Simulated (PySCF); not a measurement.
# C4H3Br2FO: runs on many settings

Which settings matter for C4H3Br2FO (`C=COC(F)=C(Br)Br`)?

Computed with PySCF 2.14.0, with density-fitted response routines of our own, on a single molecule, in the gas phase or a continuum. Atoms count from 0, in the outputs and in this text.

**1. The starting structure**

11 atoms, charge 0, multiplicity 1; geometry from: GFN2-xTB.

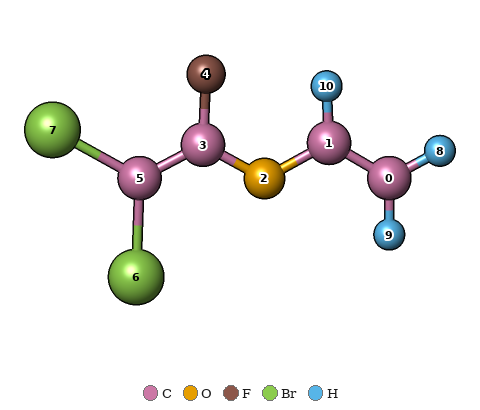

The starting geometry (carbon pink, oxygen amber, fluorine brown, bromine green, hydrogen blue), atoms numbered.

**2. Nuclear shieldings: PBE0/pcSseg-1**

Job settings and geometry (Å):

```
{"job": {"kind": "nmr", "xc": "PBE0", "basis": "pcSseg-1"}, "charge": 0, "multiplicity": 1}
C     -2.288410     0.642632     0.436509
C     -1.244430    -0.162110     0.365104
O     -0.032172     0.322296    -0.074118
C      1.034904    -0.458206    -0.161019
F      0.885360    -1.744035     0.192811
C      2.224133    -0.011221    -0.580545
Br     2.415601     1.794518    -1.073630
Br     3.734230    -1.124969    -0.701082
H     -3.236415     0.274368     0.777690
H     -2.214664     1.678153     0.157326
H     -1.272713    -1.208755     0.634990
```

Level: GIAO PBE0/pcSseg-1 NMR shielding, non-relativistic, gas phase.

Started as:

```console
$ OMP_NUM_THREADS=1 python probes_run.py task.json out
```

One launch serves the whole session: the jobs run in the order shown.

Output:

```text
coarse grid: 53280 points
cycle   1  E = -5475.8936695984  dE = -1.024e+00  |g| = 1.167e+00  |ddm| = 3.636e+00
cycle   2  E = -5475.7981199918  dE =  9.555e-02  |g| = 1.085e+00  |ddm| = 1.204e+00
cycle   3  E = -5475.9680632091  dE = -1.699e-01  |g| = 3.676e-01  |ddm| = 1.013e+00
cycle   4  E = -5475.9943694550  dE = -2.631e-02  |g| = 1.020e-01  |ddm| = 3.647e-01
cycle   5  E = -5475.9960583342  dE = -1.689e-03  |g| = 3.391e-02  |ddm| = 1.104e-01
cycle   6  E = -5475.9963175339  dE = -2.592e-04  |g| = 6.889e-03  |ddm| = 3.243e-02
cycle   7  E = -5475.9963254532  dE = -7.919e-06  |g| = 3.345e-03  |ddm| = 8.787e-03
cycle   8  E = -5475.9963279151  dE = -2.462e-06  |g| = 7.207e-04  |ddm| = 3.056e-03
final grid: 109912 points
cycle   9  E = -5475.9963393261  dE =  1.512e-07  |g| = 1.177e-03  |ddm| = 1.620e-03
cycle  10  E = -5475.9963387101  dE =  6.161e-07  |g| = 2.088e-03  |ddm| = 2.119e-03
cycle  11  E = -5475.9963395980  dE = -8.880e-07  |g| = 1.664e-04  |ddm| = 1.414e-03
cycle  12  E = -5475.9963396038  dE = -5.753e-09  |g| = 2.806e-05  |ddm| = 1.664e-04
cycle  13  E = -5475.9963396040  dE = -1.592e-10  |g| = 7.897e-06  |ddm| = 2.790e-05
converged SCF energy = -5475.9963396040

GIAO shielding tensors (ppm)
atom      isotropic    diamagn.    paramagn.     s11        s22        s33       span
  0 C       84.150     254.426    -170.276    -20.485    105.583    167.350    187.835
  1 C       38.198     252.286    -214.088    -70.397     75.488    109.504    179.901
  2 O      144.616     398.041    -253.425     83.527    128.078    222.242    138.715
  3 C       22.460     247.728    -225.269    -70.359     61.762     75.976    146.335
  4 F      266.407     473.245    -206.839    188.849    295.341    315.030    126.180
  5 C       85.747     248.670    -162.923     60.996     85.428    110.816     49.821
  6 Br    1948.578    3120.010   -1171.432   1431.923   1621.759   2792.052   1360.129
  7 Br    1959.571    3118.324   -1158.753   1468.831   1607.408   2802.474   1333.643
  8 H       26.844      28.045      -1.201     24.844     25.613     30.074      5.230
  9 H       26.445      30.483      -4.037     23.851     24.391     31.093      7.242
 10 H       24.549      30.127      -5.578     20.459     23.119     30.068      9.609
```

Run time: 37 s. Hardware: 1 thread of Intel Xeon Platinum 8488C, shared host; peak memory 0.96 GiB.

Shifts follow as δ = σ(reference) − σ, with reference shieldings (ppm) from runs at the same level and on the same kind of geometry: ¹H TMS 31.72, ¹³C TMS 186.9, ¹⁹F CFCl3 170.9, ¹⁷O H2O 336.1, ⁷⁹Br HBr 2622. The references are single molecules in the gas phase, so shifts against H2O, NH3, PH3, H3PO4 or CFCl3 are not on the usual liquid scales and can be off by tens of ppm.

```csv
atoms,environment,σ (ppm),δ (ppm),δ scaled to CDCl3
C3,alkene carbon bearing oxygen,22.5,164.5,158.6
C1,alkene carbon bearing oxygen,38.2,148.7,143.2
C0,β carbon of an enol-ether or enamine type C=C,84.1,102.8,98.4
C5,β carbon of an enol-ether or enamine type C=C,85.7,101.2,67.1
H10,hydrogen on an alkene carbon bearing oxygen,24.55,7.17,6.86
H9,hydrogen on a β carbon of an enol-ether or enamine type C=C,26.45,5.27,5.08
H8,hydrogen on a β carbon of an enol-ether or enamine type C=C,26.84,4.87,4.70
O2,ether oxygen,144.6,191.5,–
F4,vinylic fluorine,266.4,-95.5,–
Br6,bromine bonded to C,1949,673,–
Br7,bromine bonded to C,1960,662,–
```

The scaled column applies a straight-line fit of computed shieldings to shifts measured in CDCl3, with any fitted terms for Cl, Br or S neighbours, and one for carbons that bear F (root-mean-square error 0.16 ppm for H, 1.9 ppm for C).

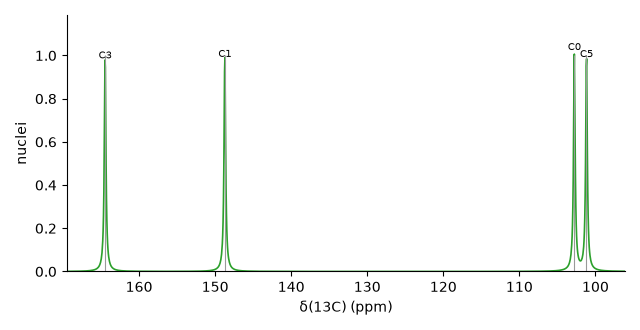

¹³C lines at the computed shifts, without couplings. Lines are broadened to a width of 0.25 ppm (Lorentzian).

The run also stored atomic charges by several schemes (e):

```csv
atoms,Mulliken,IAO,Hirshfeld,ESP fit
C0,-0.18,-0.35,-0.12,-0.52
C1,0.03,0.04,0.03,0.04
O2,-0.41,-0.27,-0.07,-0.30
C3,0.79,0.46,0.14,0.88
F4,-0.26,-0.25,-0.05,-0.26
C5,-0.40,-0.29,-0.08,-0.67
Br6,0.00,0.08,-0.01,0.10
Br7,0.02,0.08,0.00,0.11
```

Hirshfeld charges:

```csv
atom,value (e)
C0,-0.12
C1,0.03
O2,-0.07
C3,0.14
F4,-0.05
C5,-0.08
Br6,-0.01
Br7,0.00
H8,0.06
H9,0.06
H10,0.05
```

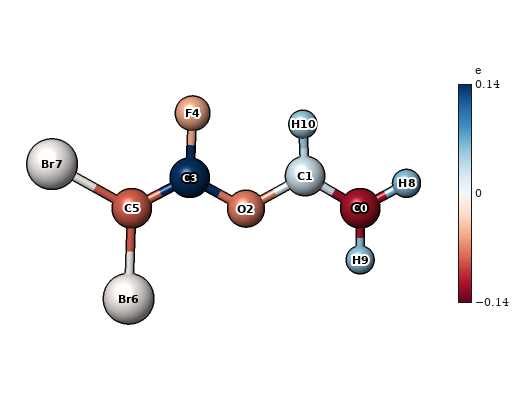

Hirshfeld charges, as colours on the atoms.

Mayer bond orders: C0–C1 1.96, C1–O2 0.91, O2–C3 1.08, C3–F4 0.97, C3–C5 1.46, C5–Br6 1.10, C5–Br7 1.12.

**3. TDDFT and polarisability: PBE0/def2-SVPD**

The job, as its differences from that of step 2:

```diff
@@ -1,2 +1,2 @@
-{"job": {"kind": "nmr", "xc": "PBE0", "basis": "pcSseg-1"}, "charge": 0, "multiplicity": 1}
+{"job": {"kind": "uv", "xc": "PBE0", "basis": "def2-SVPD", "nstates": 6, "ntriplets": 2}, "charge": 0, "multiplicity": 1}
 C     -2.288410     0.642632     0.436509
```

Method: TDDFT PBE0/def2-SVPD, vertical, gas phase, core orbitals frozen in the response.

Output:

```text
coarse grid: 53280 points
cycle   1  E = -5475.6552294573  dE = -8.011e-01  |g| = 6.515e-01  |ddm| = 7.014e+00
cycle   2  E = -5475.5506008633  dE =  1.046e-01  |g| = 9.512e-01  |ddm| = 3.191e+00
cycle   3  E = -5475.7353818111  dE = -1.848e-01  |g| = 1.170e-01  |ddm| = 1.737e+00
cycle   4  E = -5475.7376705007  dE = -2.289e-03  |g| = 5.885e-02  |ddm| = 3.750e-01
cycle   5  E = -5475.7384707588  dE = -8.003e-04  |g| = 1.427e-02  |ddm| = 1.988e-01
cycle   6  E = -5475.7385112901  dE = -4.053e-05  |g| = 5.768e-03  |ddm| = 4.024e-02
cycle   7  E = -5475.7385190939  dE = -7.804e-06  |g| = 1.542e-03  |ddm| = 1.070e-02
final grid: 109912 points
cycle   8  E = -5475.7385092602  dE =  1.090e-06  |g| = 2.678e-03  |ddm| = 9.073e-03
cycle   9  E = -5475.7385052132  dE =  4.047e-06  |g| = 4.976e-03  |ddm| = 8.687e-03
cycle  10  E = -5475.7385108887  dE = -5.675e-06  |g| = 2.427e-04  |ddm| = 5.750e-03
cycle  11  E = -5475.7385109015  dE = -1.281e-08  |g| = 5.533e-05  |ddm| = 7.362e-04
cycle  12  E = -5475.7385109022  dE = -6.858e-10  |g| = 7.641e-06  |ddm| = 1.370e-04
converged SCF energy = -5475.7385109022

Static polarisability (au): isotropic 103.282, principal 64.925 100.305 144.616

Singlet excitations
state   eV       nm        f      main configurations
  1   4.4499    278.6   0.00012   H->L 0.97
  2   4.8656    254.8   0.00000   H->L+2 0.95
  3   5.4936    225.7   0.49398   H->L+1 0.96
  4   6.0010    206.6   0.03303   H-1->L 0.94
  5   6.0115    206.2   0.00075   H->L+4 0.96
  6   6.2945    197.0   0.00002   H-3->L 0.81, H-2->L 0.15

Triplet excitations (Tamm-Dancoff, eV): 3.7573 3.9407
```

It took 52 s on 1 thread of Intel Xeon Platinum 8488C, shared host; peak memory 1 GiB.

The orbitals next to the gap, with their largest atomic shares:

```csv
orbital,eV,atoms
HOMO−3,-8.72,"Br7 48 %, Br6 38 %, C5 12 %"
HOMO−2,-8.34,"C0 28 %, C1 26 %, Br6 15 %"
HOMO−1,-8.32,"Br6 50 %, Br7 42 %"
HOMO,-6.65,"C5 22 %, Br7 16 %, Br6 15 %"
LUMO,-0.90,"Br7 39 %, Br6 34 %, C5 23 %"
LUMO+1,-0.54,"C0 22 %, C1 20 %, C5 15 %"
LUMO+2,-0.29,"Br6 30 %, Br7 25 %, C5 24 %"
```

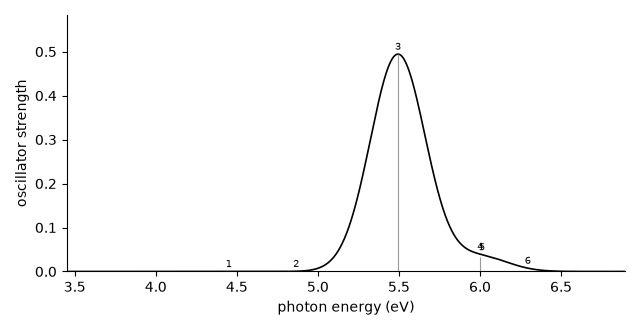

Absorption spectrum from the 6 singlet states computed; above the last one it falls off for lack of states. Lines are broadened to a width of 0.40 eV (Gaussian).

Ground-state properties from the same run:

```csv
property,computed
dipole moment (D),2.20
polarisability (Å³),15.30
HOMO–LUMO gap (eV),5.75
−ε(HOMO) (eV),6.65
```

(Continued in part 2 of 2.)
